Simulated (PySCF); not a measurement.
# AgF₅ (-2): ligand-field states

Wanted: ligand-field states for AgF₅ (-2).

Computed with PySCF 2.14.0 and routines of our own; the level stands in each step. Atoms count from 0.

### 1 The starting structure

6 atoms, charge -2, states of the metal's open shell are computed; geometry from: model geometry, bond lengths from ionic radii.

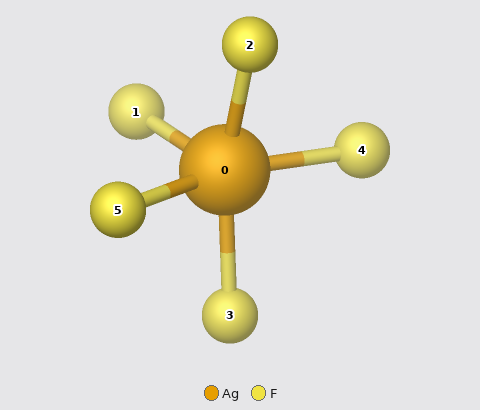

The starting geometry (silver amber, fluorine yellow); sticks join atoms by distance alone.

### 2 Ligand-field states: state-averaged CASSCF in water

What the job is given:

```
{"job": {"kind": "lf", "basis": {"metal": "x2c-TZVPall", "ligand": "x2c-SVPall"}, "nevpt": true, "solvent": "water"}, "charge": -2, "metal": "Ag", "open_shell": "d8"}
Ag     0.000000     0.000000     0.000000
F      0.000000     0.000000     1.990000
F      1.959767     0.000000    -0.345560
F     -1.959767     0.000000    -0.345560
F      0.000000     1.959767    -0.345560
F     -0.000000    -1.959767    -0.345560
```

Method: state-averaged CASSCF of the metal d shell, SC-NEVPT2 on the averaged canonical orbitals, state-interaction spin-orbit coupling.

Command:

```console
OMP_NUM_THREADS=1 python lf_run.py task.json out
```

This one command runs all jobs of the session in turn.

Log:

```text
basis functions 133, electrons 94, active (8e, 5o)
stage 1: DIIS on the effective Fock matrix, level shift 0.30
cycle   1  E = -5804.6707942559  dE = -5.805e+03  max|g| = 2.882e+00
cycle   2  E = -5808.6094555096  dE = -3.939e+00  max|g| = 1.336e+00
cycle   3  E = -5809.8765315981  dE = -1.267e+00  max|g| = 9.074e-01
cycle   4  E = -5810.1427087971  dE = -2.662e-01  max|g| = 5.824e-02
cycle   5  E = -5810.1477778982  dE = -5.069e-03  max|g| = 4.460e-02
cycle   6  E = -5810.1494294408  dE = -1.652e-03  max|g| = 2.076e-02
cycle   7  E = -5810.1499366731  dE = -5.072e-04  max|g| = 1.237e-02
cycle   8  E = -5810.1499685263  dE = -3.185e-05  max|g| = 9.347e-03
cycle   9  E = -5810.1501307447  dE = -1.622e-04  max|g| = 2.568e-03
cycle  10  E = -5810.1501543512  dE = -2.361e-05  max|g| = 2.102e-03
[... 6 cycles left out ...]
cycle  17  E = -5810.1501605597  dE = -1.131e-07  max|g| = 1.076e-04
cycle  18  E = -5810.1501605721  dE = -1.242e-08  max|g| = 1.041e-04
cycle  19  E = -5810.1501605513  dE =  2.086e-08  max|g| = 1.182e-04
cycle  20  E = -5810.1501604964  dE =  5.490e-08  max|g| = 1.383e-04
cycle  21  E = -5810.1501603599  dE =  1.365e-07  max|g| = 1.838e-04
cycle  22  E = -5810.1501599517  dE =  4.082e-07  max|g| = 3.141e-04
cycle  23  E = -5810.1501587121  dE =  1.240e-06  max|g| = 4.711e-04
cycle  24  E = -5810.1501546068  dE =  4.105e-06  max|g| = 8.197e-04
cycle  25  E = -5810.1501415134  dE =  1.309e-05  max|g| = 1.437e-03
cycle  26  E = -5810.1500995747  dE =  4.194e-05  max|g| = 2.840e-03
stage 2: quasi-Newton rotations from the point of smallest gradient
cycle  28  E = -5810.1501606619  dE = -8.972e-08  max|g| = 1.357e-04
cycle  29  E = -5810.1501606863  dE = -2.445e-08  max|g| = 6.015e-05
cycle  30  E = -5810.1501606897  dE = -3.345e-09  max|g| = 9.285e-06
converged average energy = -5810.1501606897

 mult deg   label        CASSCF/cm-1   NEVPT2/cm-1
   1   1   1A1                 0.0           0.0
   3   1   3B1             -4846.9        1029.8
   1   1   1B1              6851.9        9765.7
   3   2   3E               5488.8       13927.0
   3   1   3A2             11733.9       19979.0
   1   2   1E              16746.7       22786.7
   1   1   1A2             19069.8       25680.6
   3   1   3B2             15357.2       27034.5
   1   1   1A1             25519.8       29426.8
   3   2   3E              21135.0       32196.1
   1   1   1B2             26435.8       36281.7
   1   2   1E              31095.5       38758.0
   3   1   3A2             28627.2       40513.2
   3   2   3E              30365.8       41186.5
   1   1   1B2             39200.0       50004.1
   1   1   1B1             39707.5       50314.8
   1   2   1E              39077.1       50760.6
   1   1   1A1             39184.8       51135.5
   1   1   1A1             59894.7       64693.5

spin-orbit levels / cm-1
      0.00  x1  1A1 0.98
   1020.57  x1  3B1 0.98
   1056.45  x2  3B1 0.98
   9438.54  x1  1B1 0.91 3E 0.08
  13016.73  x1  3E 0.94 3A2 0.04
  13100.93  x1  3E 0.98
  14100.75  x2  3E 0.94 3A2 0.03
  15389.07  x1  3E 0.97
  15608.30  x1  3E 0.92 1B1 0.07
  20364.08  x2  3A2 0.92 3E 0.04 1E 0.03
  20599.28  x1  3A2 0.93 3E 0.04
  23190.18  x2  1E 0.93 3A2 0.04
  26086.59  x1  1A2 0.97
  26735.81  x1  3B2 0.87 3E 0.12
  26935.40  x2  3B2 0.91 3E 0.07
  28533.02  x1  1A1 0.75 3E 0.24
  32610.04  x1  3E 0.98
  32665.22  x1  3E 0.98
  32803.25  x2  3E 0.88 3B2 0.08
  33199.19  x1  3E 0.85 3B2 0.11
  33444.24  x1  3E 0.70 1A1 0.25 3A2 0.03
  35622.08  x1  1B2 0.83 3E 0.16
  38766.91  x2  1E 0.79 3A2 0.15 3E 0.03
  41152.00  x1  3A2 0.90 3E 0.06 3E 0.03
  41587.83  x1  3E 0.91 3A2 0.05
  41621.07  x1  3E 0.98
  41639.03  x2  3A2 0.61 3E 0.30 1E 0.08
  41813.71  x2  3E 0.67 3A2 0.19 1E 0.11
  41860.79  x1  3E 0.99
  42492.86  x1  3E 0.80 1B2 0.17
```

Wall time 12 s (1 thread of Intel Xeon Platinum 8375C at 2.90GHz, shared host); peak memory 0.33 GiB.

Warnings kept with the result: strongly covalent, metal-shell active space is small for this complex.

In short:

| quantity | value |
| --- | --- |
| spin-orbit constant ζ | 1607 cm⁻¹ |

Powder susceptibility:

| T (K) | χT (cm³ K/mol) | μ(eff) |
| --- | --- | --- |
| 2 | 0.000 | 0.03 |
| 5 | 0.000 | 0.04 |
| 10 | 0.001 | 0.06 |
| 20 | 0.001 | 0.09 |
| 30 | 0.002 | 0.11 |
| 50 | 0.003 | 0.14 |
| 75 | 0.004 | 0.17 |
| 100 | 0.005 | 0.20 |
| 150 | 0.008 | 0.25 |
| 200 | 0.012 | 0.31 |
| 250 | 0.022 | 0.42 |
| 300 | 0.040 | 0.56 |

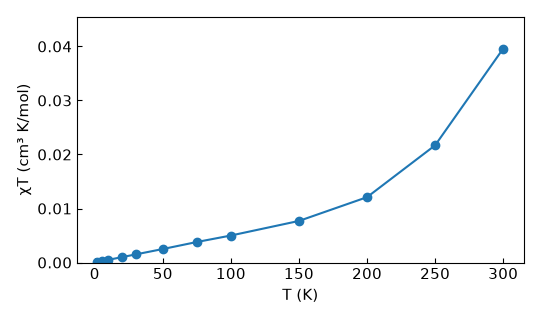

χT against temperature.

Orbitals, density, ELF and potential are computed afterwards from the orbital file.

In these pictures sticks join atoms by distance alone, so bonds to metals can be missing or extra.

### 3 Ligand-field states: state-averaged CASSCF (apical angle at 90°) in water

What the job is given:

```
{"job": {"kind": "lf", "basis": {"metal": "x2c-TZVPall", "ligand": "x2c-SVPall"}, "nevpt": true, "solvent": "water", "reuse": true}, "charge": -2, "metal": "Ag", "open_shell": "d8"}
Ag     0.000000     0.000000     0.000000
F      0.000000     0.000000     1.990000
F      1.990000     0.000000     0.000000
F     -1.990000     0.000000     0.000000
F      0.000000     1.990000     0.000000
F     -0.000000    -1.990000     0.000000
```

Level: state-averaged CASSCF of the metal d shell, SC-NEVPT2 on the averaged canonical orbitals, state-interaction spin-orbit coupling.

Log:

```text
basis functions 133, electrons 94, active (8e, 5o)
start from the orbitals of the previous structure
stage 1: DIIS on the effective Fock matrix, level shift 0.30
cycle   1  E = -5808.6401950460  dE = -5.809e+03  max|g| = 1.265e+01
cycle   2  E = -5810.0224604145  dE = -1.382e+00  max|g| = 4.115e-01
cycle   3  E = -5810.1185805479  dE = -9.612e-02  max|g| = 1.380e-01
cycle   4  E = -5810.1306890547  dE = -1.211e-02  max|g| = 6.005e-02
cycle   5  E = -5810.1338136373  dE = -3.125e-03  max|g| = 3.053e-02
cycle   6  E = -5810.1352944606  dE = -1.481e-03  max|g| = 1.644e-02
cycle   7  E = -5810.1343708817  dE =  9.236e-04  max|g| = 1.222e-02
cycle   8  E = -5810.1346933451  dE = -3.225e-04  max|g| = 1.066e-02
cycle   9  E = -5810.1344641296  dE =  2.292e-04  max|g| = 1.258e-02
cycle  10  E = -5810.1342396560  dE =  2.245e-04  max|g| = 1.367e-02
cycle  11  E = -5810.1337220461  dE =  5.176e-04  max|g| = 1.570e-02
cycle  12  E = -5810.1295512458  dE =  4.171e-03  max|g| = 2.596e-02
cycle  13  E = -5810.1153768269  dE =  1.417e-02  max|g| = 3.439e-02
cycle  14  E = -5810.0802803619  dE =  3.510e-02  max|g| = 8.269e-02
cycle  15  E = -5810.0172672989  dE =  6.301e-02  max|g| = 1.685e-01
stage 2: quasi-Newton rotations from the point of smallest gradient
cycle  17  E = -5810.1354494266  dE = -7.561e-04  max|g| = 1.004e-02
cycle  18  E = -5810.1357303698  dE = -2.809e-04  max|g| = 5.822e-03
cycle  19  E = -5810.1357544715  dE = -2.410e-05  max|g| = 2.915e-03
cycle  20  E = -5810.1357605900  dE = -6.119e-06  max|g| = 5.114e-04
cycle  21  E = -5810.1357609700  dE = -3.800e-07  max|g| = 1.409e-04
cycle  22  E = -5810.1357610195  dE = -4.944e-08  max|g| = 4.872e-05
cycle  23  E = -5810.1357610222  dE = -2.708e-09  max|g| = 1.521e-05
cycle  24  E = -5810.1357610225  dE = -3.020e-10  max|g| = 2.429e-06
converged average energy = -5810.1357610225

 mult deg   label        CASSCF/cm-1   NEVPT2/cm-1
   1   1   1A1                 0.0           0.0
   3   1   3B1             -4908.3         548.5
   1   1   1B1              6635.2        9016.5
   3   2   3E               8039.9       17547.0
   3   1   3A2             12610.7       20709.6
   1   1   1A2             19625.3       26302.4
   1   2   1E              18958.6       26402.0
   3   1   3B2             16043.5       27244.6
   1   1   1A1             26319.0       28358.3
   3   2   3E              23902.2       35506.6
   1   1   1B2             26782.4       36217.5
   1   2   1E              33768.5       42053.0
   3   2   3E              33469.5       45388.1
   3   1   3A2             33765.2       47845.5
   1   1   1A1             41669.7       54233.0
   1   2   1E              42524.5       55282.7
   1   1   1B2             44959.6       57776.3
   1   1   1B1             45278.0       58051.8
   1   1   1A1             64238.6       70591.7

spin-orbit levels / cm-1
      0.00  x1  1A1 0.98
    569.44  x1  3B1 0.98
    588.68  x2  3B1 0.99
   8863.31  x1  1B1 0.96
  16420.82  x1  3E 0.90 3A2 0.10
  16644.75  x1  3E 0.98
  17512.65  x2  3E 0.89 3A2 0.09
  18914.99  x1  3E 0.98
  19006.11  x1  3E 0.96
  21267.26  x2  3A2 0.89 3E 0.10
  21491.83  x1  3A2 0.88 3E 0.09
  26691.73  x2  1E 0.88 3B2 0.10
  26748.71  x1  1A2 0.97
  27172.43  x1  3B2 0.94 3E 0.06
  27338.73  x2  3B2 0.86 1E 0.08 3E 0.04
  28026.38  x1  1A1 0.92 3E 0.08
  35688.62  x1  3E 0.63 1B2 0.31 3E 0.05
  35962.27  x2  3E 0.93 3B2 0.03
  35964.85  x1  3E 0.98
  36155.99  x1  1B2 0.62 3E 0.35
  36201.38  x1  3E 0.92 3B2 0.05
  36246.49  x1  3E 0.88 1A1 0.08
  42307.44  x2  1E 0.93 3A2 0.03
  45676.87  x1  3E 0.97
  45834.54  x1  3E 0.99
  45906.38  x2  3E 0.97
  45965.44  x1  3E 0.99
  46254.08  x1  3E 0.91 1B2 0.06
  48365.54  x1  3A2 0.96
  48596.63  x2  3A2 0.94 1E 0.04
```

It took 8.2 s on 1 thread of Intel Xeon Platinum 8375C at 2.90GHz, shared host; peak memory 0.33 GiB.

Warnings kept with the result: strongly covalent, metal-shell active space is small for this complex.

Key values:

| quantity | value |
| --- | --- |
| spin-orbit constant ζ | 1622 cm⁻¹ |

Powder susceptibility:

| T (K) | χT (cm³ K/mol) | μ(eff) |
| --- | --- | --- |
| 2 | 0.000 | 0.03 |
| 20 | 0.001 | 0.09 |
| 100 | 0.006 | 0.21 |
| 300 | 0.202 | 1.27 |

### 4 Ligand-field states: state-averaged CASSCF (apical angle at 95°) in water

What the job is given:

```
{"job": {"kind": "lf", "basis": {"metal": "x2c-TZVPall", "ligand": "x2c-SVPall"}, "nevpt": true, "solvent": "water", "reuse": true}, "charge": -2, "metal": "Ag", "open_shell": "d8"}
Ag     0.000000     0.000000     0.000000
F      0.000000     0.000000     1.990000
F      1.982427     0.000000    -0.173440
F     -1.982427     0.000000    -0.173440
F      0.000000     1.982427    -0.173440
F     -0.000000    -1.982427    -0.173440
```

With the program's defaults for keys left out, this is: state-averaged CASSCF of the metal d shell, SC-NEVPT2 on the averaged canonical orbitals, state-interaction spin-orbit coupling.

Log:

```text
basis functions 133, electrons 94, active (8e, 5o)
start from the orbitals of the previous structure
stage 1: DIIS on the effective Fock matrix, level shift 0.30
cycle   1  E = -5809.7189832086  dE = -5.810e+03  max|g| = 6.767e+00
cycle   2  E = -5810.1151695340  dE = -3.962e-01  max|g| = 2.302e-01
cycle   3  E = -5810.1412103857  dE = -2.604e-02  max|g| = 8.214e-02
cycle   4  E = -5810.1447765424  dE = -3.566e-03  max|g| = 2.708e-02
cycle   5  E = -5810.1453342567  dE = -5.577e-04  max|g| = 1.083e-02
cycle   6  E = -5810.1454454412  dE = -1.112e-04  max|g| = 6.035e-03
cycle   7  E = -5810.1455337760  dE = -8.833e-05  max|g| = 3.113e-03
cycle   8  E = -5810.1455460789  dE = -1.230e-05  max|g| = 1.762e-03
cycle   9  E = -5810.1455545534  dE = -8.475e-06  max|g| = 1.033e-03
cycle  10  E = -5810.1455544296  dE =  1.238e-07  max|g| = 5.582e-04
cycle  11  E = -5810.1455532765  dE =  1.153e-06  max|g| = 5.885e-04
cycle  12  E = -5810.1455537462  dE = -4.697e-07  max|g| = 5.015e-04
cycle  13  E = -5810.1455540361  dE = -2.899e-07  max|g| = 5.793e-04
cycle  14  E = -5810.1455534745  dE =  5.616e-07  max|g| = 6.499e-04
cycle  15  E = -5810.1455525361  dE =  9.384e-07  max|g| = 7.487e-04
cycle  16  E = -5810.1455489204  dE =  3.616e-06  max|g| = 1.022e-03
cycle  17  E = -5810.1455384464  dE =  1.047e-05  max|g| = 1.539e-03
cycle  18  E = -5810.1454991700  dE =  3.928e-05  max|g| = 2.723e-03
cycle  19  E = -5810.1453408431  dE =  1.583e-04  max|g| = 4.532e-03
cycle  20  E = -5810.1447220836  dE =  6.188e-04  max|g| = 8.167e-03
cycle  21  E = -5810.1423734664  dE =  2.349e-03  max|g| = 1.560e-02
cycle  22  E = -5810.1340725333  dE =  8.301e-03  max|g| = 3.926e-02
stage 2: quasi-Newton rotations from the point of smallest gradient
cycle  24  E = -5810.1455564440  dE = -2.698e-06  max|g| = 2.217e-04
cycle  25  E = -5810.1455570287  dE = -5.848e-07  max|g| = 2.522e-04
cycle  26  E = -5810.1455570852  dE = -5.650e-08  max|g| = 9.147e-05
cycle  27  E = -5810.1455570957  dE = -1.045e-08  max|g| = 2.869e-05
cycle  28  E = -5810.1455570967  dE = -1.075e-09  max|g| = 1.850e-05
cycle  29  E = -5810.1455570971  dE = -3.256e-10  max|g| = 2.330e-06
converged average energy = -5810.1455570971

 mult deg   label        CASSCF/cm-1   NEVPT2/cm-1
   1   1   1A1                 0.0           0.0
   3   1   3B1             -4723.1        1012.5
   1   1   1B1              6928.9        9631.8
   3   2   3E               7195.6       16227.6
   3   1   3A2             12355.5       20452.8
   1   2   1E              18236.9       25098.3
   1   1   1A2             19472.8       26093.8
   3   1   3B2             16044.2       27500.2
   1   1   1A1             26307.7       29454.8
   3   2   3E              23151.2       34608.9
   1   1   1B2             26978.2       36639.2
   1   2   1E              33137.0       41241.4
   3   2   3E              32530.3       43934.1
   3   1   3A2             32043.2       45199.2
   1   1   1A1             40927.7       53250.4
   1   2   1E              41395.6       53665.9
   1   1   1B2             43017.2       54954.8
   1   1   1B1             43407.7       55257.1
   1   1   1A1             62754.0       68391.5

spin-orbit levels / cm-1
      0.00  x1  1A1 0.98
   1021.03  x1  3B1 0.98
   1046.32  x2  3B1 0.98
   9421.19  x1  1B1 0.95 3E 0.04
  15196.41  x1  3E 0.92 3A2 0.07
  15354.58  x1  3E 0.98
  16289.41  x2  3E 0.92 3A2 0.06
  17632.61  x1  3E 0.98
  17763.01  x1  3E 0.95 1B1 0.04
  20932.68  x2  3A2 0.92 3E 0.06
  21161.73  x1  3A2 0.91 3E 0.06
  25450.80  x2  1E 0.95
  26526.12  x1  1A2 0.98
  27361.45  x1  3B2 0.92 3E 0.07
  27509.87  x2  3B2 0.93 3E 0.04
  28943.28  x1  1A1 0.87 3E 0.12
  34961.03  x1  3E 0.96
  35054.09  x1  3E 0.98
  35109.51  x2  3E 0.92 3B2 0.04
  35407.95  x1  3E 0.90 3B2 0.07
  35486.61  x1  3E 0.83 1A1 0.13
  36300.63  x1  1B2 0.88 3E 0.08 3E 0.03
  41417.21  x2  1E 0.90 3A2 0.06
  44268.74  x1  3E 0.97
  44359.80  x1  3E 0.98
  44477.25  x2  3E 0.97
  44559.99  x1  3E 0.99
  44924.69  x1  3E 0.88 1B2 0.09
  45775.64  x1  3A2 0.96
  46085.11  x2  3A2 0.91 1E 0.07
```

Run time: 10 s. Hardware: 1 thread of Intel Xeon Platinum 8375C at 2.90GHz, shared host; peak memory 0.33 GiB.

Warnings kept with the result: strongly covalent, metal-shell active space is small for this complex.

From this job:

| quantity | value |
| --- | --- |
| spin-orbit constant ζ | 1616 cm⁻¹ |

Powder susceptibility:

| T (K) | χT (cm³ K/mol) | μ(eff) |
| --- | --- | --- |
| 2 | 0.000 | 0.03 |
| 20 | 0.001 | 0.09 |
| 100 | 0.005 | 0.19 |
| 300 | 0.039 | 0.56 |

### 5 Ligand-field states: state-averaged CASSCF (apical angle at 105°) in water

What the job is given:

```
{"job": {"kind": "lf", "basis": {"metal": "x2c-TZVPall", "ligand": "x2c-SVPall"}, "nevpt": true, "solvent": "water", "reuse": true}, "charge": -2, "metal": "Ag", "open_shell": "d8"}
Ag     0.000000     0.000000     0.000000
F      0.000000     0.000000     1.990000
F      1.922192     0.000000    -0.515050
F     -1.922192     0.000000    -0.515050
F      0.000000     1.922192    -0.515050
F     -0.000000    -1.922192    -0.515050
```

Method: state-averaged CASSCF of the metal d shell, SC-NEVPT2 on the averaged canonical orbitals, state-interaction spin-orbit coupling.

Log:

```text
basis functions 133, electrons 94, active (8e, 5o)
start from the orbitals of the previous structure
stage 1: DIIS on the effective Fock matrix, level shift 0.30
cycle   1  E = -5808.6626168959  dE = -5.809e+03  max|g| = 1.245e+01
cycle   2  E = -5810.0399154994  dE = -1.377e+00  max|g| = 4.254e-01
cycle   3  E = -5810.1332760201  dE = -9.336e-02  max|g| = 1.479e-01
cycle   4  E = -5810.1457270742  dE = -1.245e-02  max|g| = 5.982e-02
cycle   5  E = -5810.1487786450  dE = -3.052e-03  max|g| = 2.359e-02
cycle   6  E = -5810.1494966057  dE = -7.180e-04  max|g| = 1.445e-02
cycle   7  E = -5810.1496535584  dE = -1.570e-04  max|g| = 7.608e-03
cycle   8  E = -5810.1497823945  dE = -1.288e-04  max|g| = 3.555e-03
cycle   9  E = -5810.1498004209  dE = -1.803e-05  max|g| = 2.014e-03
cycle  10  E = -5810.1497990506  dE =  1.370e-06  max|g| = 1.241e-03
cycle  11  E = -5810.1498009431  dE = -1.892e-06  max|g| = 1.245e-03
cycle  12  E = -5810.1498064101  dE = -5.467e-06  max|g| = 1.002e-03
cycle  13  E = -5810.1498090768  dE = -2.667e-06  max|g| = 7.910e-04
cycle  14  E = -5810.1498098971  dE = -8.203e-07  max|g| = 7.505e-04
cycle  15  E = -5810.1498093229  dE =  5.743e-07  max|g| = 7.904e-04
cycle  16  E = -5810.1498089206  dE =  4.023e-07  max|g| = 8.300e-04
cycle  17  E = -5810.1498072899  dE =  1.631e-06  max|g| = 9.124e-04
cycle  18  E = -5810.1498048115  dE =  2.478e-06  max|g| = 9.663e-04
cycle  19  E = -5810.1497998177  dE =  4.994e-06  max|g| = 9.817e-04
cycle  20  E = -5810.1497880963  dE =  1.172e-05  max|g| = 1.241e-03
cycle  21  E = -5810.1497613162  dE =  2.678e-05  max|g| = 1.796e-03
cycle  22  E = -5810.1496975581  dE =  6.376e-05  max|g| = 2.599e-03
cycle  23  E = -5810.1495436643  dE =  1.539e-04  max|g| = 3.647e-03
cycle  24  E = -5810.1491573465  dE =  3.863e-04  max|g| = 6.614e-03
cycle  25  E = -5810.1481927316  dE =  9.646e-04  max|g| = 1.046e-02
cycle  26  E = -5810.1457141672  dE =  2.479e-03  max|g| = 1.786e-02
stage 2: quasi-Newton rotations from the point of smallest gradient
cycle  28  E = -5810.1498145538  dE = -4.657e-06  max|g| = 5.056e-04
cycle  29  E = -5810.1498154006  dE = -8.468e-07  max|g| = 3.147e-04
cycle  30  E = -5810.1498155319  dE = -1.313e-07  max|g| = 8.464e-05
cycle  31  E = -5810.1498155373  dE = -5.435e-09  max|g| = 5.815e-05
cycle  32  E = -5810.1498155422  dE = -4.923e-09  max|g| = 1.198e-05
cycle  33  E = -5810.1498155424  dE = -2.101e-10  max|g| = 3.082e-06
converged average energy = -5810.1498155424

 mult deg   label        CASSCF/cm-1   NEVPT2/cm-1
   1   1   1A1                 0.0           0.0
   3   1   3B1             -5242.4         687.7
   1   1   1B1              6445.7        9510.9
   3   2   3E               3070.6       10877.1
   3   1   3A2             10669.5       19274.4
   1   2   1E              14601.6       19705.7
   1   1   1A2             18464.4       25108.3
   3   1   3B2             14075.0       25994.0
   1   1   1A1             23975.6       28468.2
   3   2   3E              18049.1       28613.1
   3   1   3A2             23972.1       34343.4
   1   2   1E              27884.8       35007.4
   1   1   1B2             25171.8       35198.1
   3   2   3E              27173.5       37443.9
   1   1   1B2             33980.6       43590.5
   1   1   1B1             34538.3       43755.5
   1   2   1E              35773.9       46881.6
   1   1   1A1             36405.7       47646.7
   1   1   1A1             56226.7       60443.9

spin-orbit levels / cm-1
      0.00  x1  1A1 0.97
    651.55  x1  3B1 0.97 3E 0.03
    706.57  x2  3B1 0.97
   8879.49  x1  1B1 0.79 3E 0.20
  10101.50  x1  3E 0.95 3A2 0.03
  10116.97  x1  3E 0.99
  11171.20  x2  3E 0.95
  12435.56  x1  3E 0.96 3B1 0.03
  12915.53  x1  3E 0.80 1B1 0.19
  19409.73  x2  3A2 0.63 1E 0.31 3E 0.03
  19795.26  x1  3A2 0.93
  20334.02  x2  1E 0.65 3A2 0.34
  25290.59  x1  3B2 0.74 3E 0.25
  25450.61  x1  1A2 0.94 3E 0.04
  25612.18  x2  3B2 0.79 3E 0.18
  26695.44  x1  1A1 0.47 3E 0.47 3A2 0.03
  29089.09  x1  3E 0.98
  29187.76  x1  3E 0.95 1A2 0.05
  29523.71  x2  3E 0.74 3B2 0.19 3A2 0.05
  30083.01  x1  3E 0.71 3B2 0.24
  30793.29  x1  1A1 0.51 3E 0.42 3A2 0.04
  33877.69  x1  1B2 0.67 3E 0.32
  34346.71  x2  3A2 0.55 1E 0.37 3E 0.07
  35124.73  x1  3A2 0.91 3E 0.07
  36403.42  x2  1E 0.58 3A2 0.39
  37884.94  x1  3E 0.96
  37926.16  x1  3E 0.98
  38080.76  x2  3E 0.95
  38177.49  x1  3E 0.99
  39491.73  x1  3E 0.63 1B2 0.32 1B2 0.03
```

Wall time 10 s (1 thread of Intel Xeon Platinum 8375C at 2.90GHz, shared host); peak memory 0.33 GiB.

Warnings kept with the result: strongly covalent, metal-shell active space is small for this complex.

From this job:

| quantity | value |
| --- | --- |
| spin-orbit constant ζ | 1595 cm⁻¹ |

Powder susceptibility:

| T (K) | χT (cm³ K/mol) | μ(eff) |
| --- | --- | --- |
| 2 | 0.000 | 0.03 |
| 20 | 0.001 | 0.10 |
| 100 | 0.007 | 0.23 |
| 300 | 0.149 | 1.09 |

(Continued in part 2 of 2.)
